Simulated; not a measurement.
## Electronic structure of C₂H₉AlFN in real space

Input file:

```
crystal:
  periodic: [false, false, false]
  atoms:
    - {symbol: Al, position_ang: [-0.259312, 0.660304, 0.062264]}
    - {symbol: C, position_ang: [1.512961, -0.472272, 0.516184]}
    - {symbol: C, position_ang: [-0.703222, 0.488516, -1.820464]}
    - {symbol: F, position_ang: [-0.054332, 2.157551, 0.761700]}
    - {symbol: H, position_ang: [0.237123, -0.707113, 1.108740]}
    - {symbol: N, position_ang: [-1.078657, -0.505906, 1.314038]}
    - {symbol: H, position_ang: [2.017216, -0.716138, 1.455295]}
    - {symbol: H, position_ang: [2.041177, 0.423898, 0.157077]}
    - {symbol: H, position_ang: [1.703265, -1.273146, -0.200683]}
    - {symbol: H, position_ang: [-1.640861, 1.002362, -2.054348]}
    - {symbol: H, position_ang: [-0.819168, -0.557087, -2.121453]}
    - {symbol: H, position_ang: [0.069110, 0.926566, -2.459488]}
    - {symbol: H, position_ang: [-1.701045, -1.254825, 1.044326]}
    - {symbol: H, position_ang: [-1.324155, -0.172810, 2.236712]}
basis:
  gaussian: {orbitals: def2-TZVPP}
hamiltonian: {xc: pbe0, dispersion: d4}
output: {orbitals: {seedname: orbitals}}
```

Launched as:

```sh
dft run in.yaml --threads 8 --pin off --events-out ev --progress --plain --max-ram 19148MiB
```

A transition-state structure; geometry: PBE0-D4/def2-TZVP.

All numbers below come from RKS PBE0-D4/def2-TZVPP.

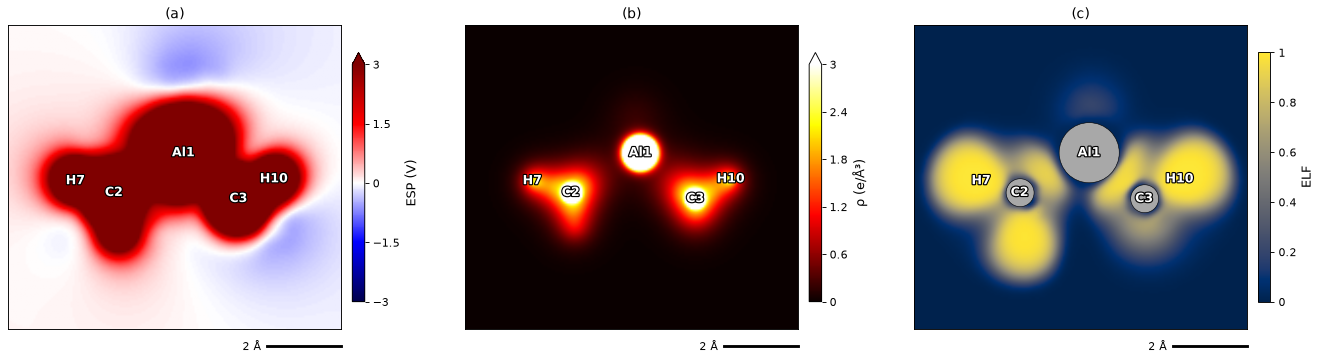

Figure 1. (a) molecular electrostatic potential; (b) total electron density; (c) ELF on the plane of atoms C2, Al1 and C3. Grey discs cover the atomic cores in the ELF map.

> What does the map show?

- The section cuts through Al, C and H sites.
- C–Al (1.94 Å): ρ is about 0.75 e/Å³ halfway; the ELF peaks at about 0.95 in the valence shell of C, 0.7 Å from its nucleus, and is about 0.90 at the midpoint.
- C–Al (2.15 Å): ρ is about 0.47 e/Å³ halfway; the ELF peaks at about 0.90 between the atoms; a polar covalent bond.
- C–H (1.09 Å): ρ is about 1.9 e/Å³ halfway; the ELF climbs to about 1 towards the hydrogen, as it does in any bond to H: an ordinary covalent bond to hydrogen.
- In this plane, outside the dense part of the molecule, the potential is most negative (−0.6 V) near F4, which lies off the plane.

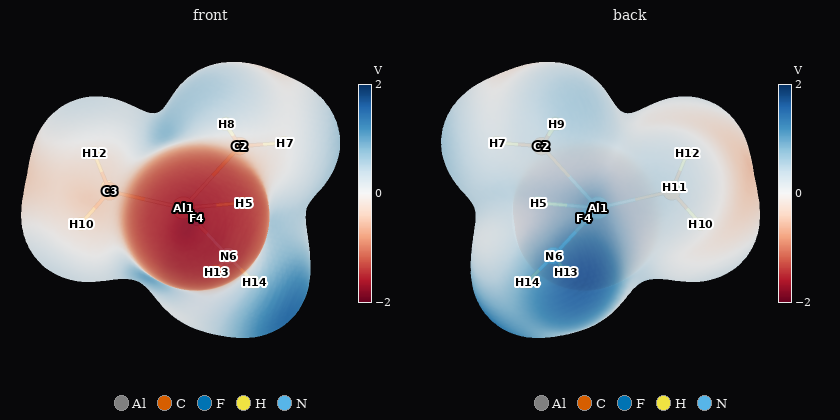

Figure 2. The electrostatic potential painted on the density surface at 0.001 e/bohr³, seen from the front and from behind; the colour scale runs from red (negative) to blue (positive).

> Where is the surface potential most negative and most positive?

The most negative region (about −1.6 V, or −37 kcal/mol for a unit charge) lies over F4, the most positive (about +1.6 V, or +37 kcal/mol for a unit charge) over H13.

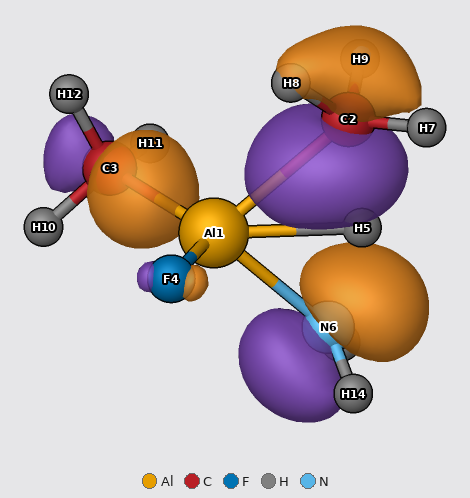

Figure 3. The HOMO at ±0.15 Å⁻³ᐟ² (orange and purple are the two phases), seen at an oblique angle.

> Describe this orbital and give its energy.

By Hirshfeld shares it lies mainly on N6 (about 30 %), C2 (about 25 %), C3 (about 10 %) and Al1 (about 10 %). Its energy is −7.19 eV.

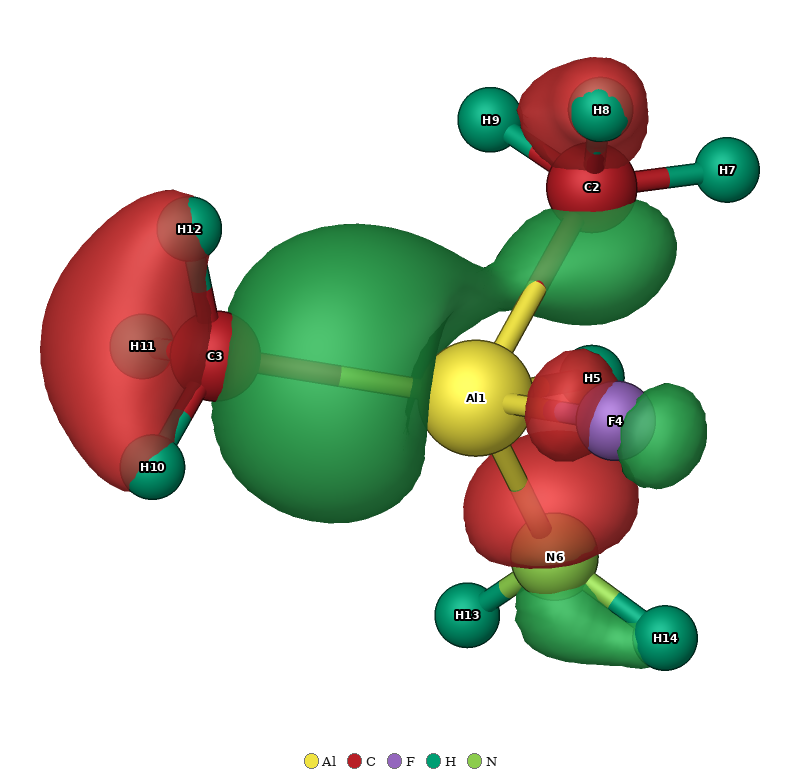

Figure 4. The HOMO−1 at ±0.15 Å⁻³ᐟ² (green and red are the two phases), seen at a tilt.

> What is the character of this orbital?

It lies mainly on C3 (about 40 %), Al1 (about 20 %), N6 (about 10 %) and C2 (about 10 %). Its energy is −8.45 eV.

The PBE0-D4/def2-TZVPP run behind this (14 atoms in its input) took 2 s (wall time) on 8 threads of Arm Neoverse V1. The host was shared with other jobs. The program was a development build.
